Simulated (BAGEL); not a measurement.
**RI-MP2/def2-SVPD (density fitting with qzvpp-jkfit) run of SiHF3 (SMILES F[SiH](F)F)**

What is the energy change on altering one bond length of SiHF3 at RI-MP2/def2-SVPD (density fitting with qzvpp-jkfit)? 

Program for the calculation: BAGEL 1.2.2.

18 further runs of the same task are left out: 1 that didn't finish, 17 set aside as unsound or not needed.

## 1. Starting point

The species is SiHF3 (5 atoms), meant as a singlet with charge 0. As SMILES, `F[SiH](F)F`. The coordinates come from a PBE0-D4/def2-TZVP relaxation.

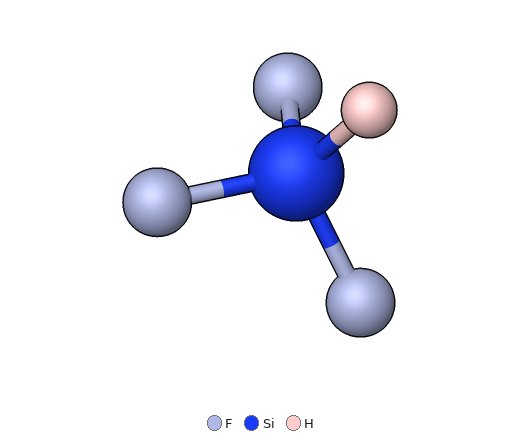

The structure, seen from a chosen angle (fluorine light blue, silicon blue, hydrogen pink).

## 2. The energy at RI-MP2/def2-SVPD (density fitting with qzvpp-jkfit)

Input file calc.json:

```json
{ "bagel": [

{
  "title": "molecule",
  "basis": "def2-svpd.json",
  "df_basis": "qzvpp-jkfit",
  "angstrom": true,
  "geometry": [
    { "atom": "F", "xyz": [      -0.447100,      -0.082200,       1.491300 ] },
    { "atom": "Si", "xyz": [       0.040700,       0.001700,      -0.001800 ] },
    { "atom": "F", "xyz": [      -0.597100,       1.281400,      -0.657200 ] },
    { "atom": "F", "xyz": [      -0.495900,      -1.263300,      -0.767200 ] },
    { "atom": "H", "xyz": [       1.499400,       0.062400,      -0.065100 ] }
  ]
},

{
  "title": "hf"
},

{
  "title": "mp2",
  "ncore": 8
}

]}
```

The basis set def2-SVPD is read from a file made from the Basis Set Exchange's data (not shown).

Run with:

```console
$ BAGEL_NUM_THREADS=1 BAGEL calc.json > calc.out
```

What it wrote:

```text
* using 1 threads per process

  ===============================================================
  ===============================================================

  *** Geometry ***

  { "atom" : "F", "xyz" : [     -0.844897,     -0.155335,      2.818149 ] },
  { "atom" : "Si", "xyz" : [      0.076912,      0.003213,     -0.003402 ] },
  { "atom" : "F", "xyz" : [     -1.128355,      2.421495,     -1.241928 ] },
  { "atom" : "F", "xyz" : [     -0.937115,     -2.387291,     -1.449798 ] },
  { "atom" : "H", "xyz" : [      2.833455,      0.117919,     -0.123021 ] },

  Number of auxiliary basis functions:      377

  Since a DF basis is specified, we compute 2- and 3-index integrals:
    o Being stored without compression. Storage requirement is 0.031 GB

  Number of basis functions:      101
  Number of electrons      :       42

    * METHOD: MOLECULE                             0.15

  *** RHF ***

  === Nuclear Repulsion ===
   188.4078504027

      * DIIS with orbital gradients will be used.

  === RHF iteration (def2-svpd.json) ===
      0       -587.24850026          0.02825686           0.06
      1       -587.52274521          0.02047036           0.05
      2       -587.70853494          0.00136114           0.05
      3       -587.70978329          0.00013913           0.06
      4       -587.70980067          0.00002700           0.06
      5       -587.70980154          0.00000578           0.05
      6       -587.70980158          0.00000116           0.05
      7       -587.70980158          0.00000027           0.05
      8       -587.70980158          0.00000013           0.05
      9       -587.70980158          0.00000002           0.05
     10       -587.70980158          0.00000000           0.05
    * SCF iteration converged.

    * Permanent dipole moment:
           (   -0.625925,    -0.026079,     0.027415) a.u.

    * METHOD: HF                                   0.72

  *** RHF ***

  === Nuclear Repulsion ===
   188.4078504027

      * DIIS with orbital gradients will be used.

  === RHF iteration (def2-svpd.json) ===
      0       -587.70980158          0.00000000           0.05
    * SCF iteration converged.

    * Permanent dipole moment:
           (   -0.625925,    -0.026079,     0.027415) a.u.

  === DF-MP2 calculation ===

    * freezing 8 orbitals
    * 3-index integral transformation done
    * assembly done

      MP2 correlation energy:   -0.6794724929      0.04

      MP2 total energy:       -588.3892740692

    * METHOD: MP2                                  0.16

  ===============================================================
```

Wall time 1.2 s (1 thread of Arm Neoverse V1, shared host); peak memory 0.11 GiB.

## 3. The distorted shape at the same level

Input file input.json:

```json
{ "bagel": [

{
  "title": "molecule",
  "basis": "def2-svpd.json",
  "df_basis": "qzvpp-jkfit",
  "angstrom": "true",
  "geometry": [
    { "atom": "F", "xyz": [    0.196830,    1.435823,    2.409794 ] },
    { "atom": "Si", "xyz": [    0.684630,    1.519723,    0.916694 ] },
    { "atom": "F", "xyz": [    0.046830,    2.799423,    0.261294 ] },
    { "atom": "F", "xyz": [   -0.495900,   -1.263300,   -0.767200 ] },
    { "atom": "H", "xyz": [    2.143330,    1.580423,    0.853394 ] }
  ]
},
{
  "title": "hf"
},
{
  "title": "mp2",
  "ncore": 8
}

]}
```

The basis set def2-SVPD is read from a file made from the Basis Set Exchange's data (not shown).

Run with:

```console
$ BAGEL_NUM_THREADS=1 BAGEL input.json > input.out
```

What it wrote:

```text
* using 1 threads per process

  ===============================================================
  ===============================================================

  *** Geometry ***

  { "atom" : "F", "xyz" : [      0.371955,      2.713312,      4.553851 ] },
  { "atom" : "Si", "xyz" : [      1.293763,      2.871860,      1.732301 ] },
  { "atom" : "F", "xyz" : [      0.088496,      5.290143,      0.493774 ] },
  { "atom" : "F", "xyz" : [     -0.937115,     -2.387291,     -1.449798 ] },
  { "atom" : "H", "xyz" : [      4.050307,      2.986567,      1.612681 ] },

  Number of auxiliary basis functions:      377

  Since a DF basis is specified, we compute 2- and 3-index integrals:
    o Being stored without compression. Storage requirement is 0.031 GB

  Number of basis functions:      101
  Number of electrons      :       42

    * METHOD: MOLECULE                             0.15

  *** RHF ***

  === Nuclear Repulsion ===
   151.1664114060

      * DIIS with orbital gradients will be used.

  === RHF iteration (def2-svpd.json) ===
      0       -586.77973591          0.03064225           0.06
      1       -585.60066636          0.05017379           0.06
      2       -587.33542041          0.01108013           0.06
      3       -587.41551365          0.00226230           0.05
      4       -587.42011030          0.00066236           0.06
      5       -587.42075334          0.00028013           0.05
      6       -587.42094435          0.00018378           0.06
      7       -587.42104943          0.00005866           0.05
      8       -587.42106386          0.00003118           0.05
      9       -587.42106849          0.00001390           0.06
     10       -587.42106924          0.00000795           0.06
     11       -587.42106953          0.00000425           0.06
     12       -587.42106960          0.00000260           0.05
     13       -587.42106962          0.00000093           0.05
     14       -587.42106962          0.00000027           0.06
     15       -587.42106962          0.00000012           0.06
     16       -587.42106962          0.00000004           0.06
     17       -587.42106962          0.00000002           0.05
     18       -587.42106962          0.00000001           0.05
     19       -587.42106962          0.00000001           0.06
    * SCF iteration converged.

    * Permanent dipole moment:
           (   -2.076943,    -3.244457,    -1.913938) a.u.

    * METHOD: HF                                   1.24

  *** RHF ***

  === Nuclear Repulsion ===
   151.1664114060

      * DIIS with orbital gradients will be used.

  === RHF iteration (def2-svpd.json) ===
      0       -587.42106962          0.00000001           0.06
    * SCF iteration converged.

    * Permanent dipole moment:
           (   -2.076944,    -3.244457,    -1.913938) a.u.

  === DF-MP2 calculation ===

    * freezing 8 orbitals
    * 3-index integral transformation done
    * assembly done

      MP2 correlation energy:   -0.7202069762      0.04

      MP2 total energy:       -588.1412765963

    * METHOD: MP2                                  0.17

  ===============================================================
```

It took 1.7 s on 1 thread of Arm Neoverse V1, shared host; peak memory 0.11 GiB.

## 4. Results

Level: RI-MP2/def2-SVPD (density fitting with qzvpp-jkfit), 8 core orbitals frozen.

| quantity | value |
| --- | --- |
| first shape: total energy | -588.38927 Eh |
| first shape: correlation energy (8 core orbitals frozen) | -679.5 mEh |
| distorted shape: total energy | -588.14128 Eh |
| distorted shape: correlation energy (8 core orbitals frozen) | -720.2 mEh |
| energy change with the Si2–F4 bond stretched from 1.573 to 3.460 Å | 6.748 eV |

**Reading.** One bond (distorted shape) is far stretched, which a spin-restricted single reference describes badly; perturbation theory on it can break down and give far too much correlation. With the Si2–F4 bond stretched from 1.573 to 3.460 Å the energy rises by 6.75 eV (651 kJ/mol). The first shape isn't relaxed at this level, so the change isn't measured from a minimum. A restricted reference can't describe the breaking bond well at this length.
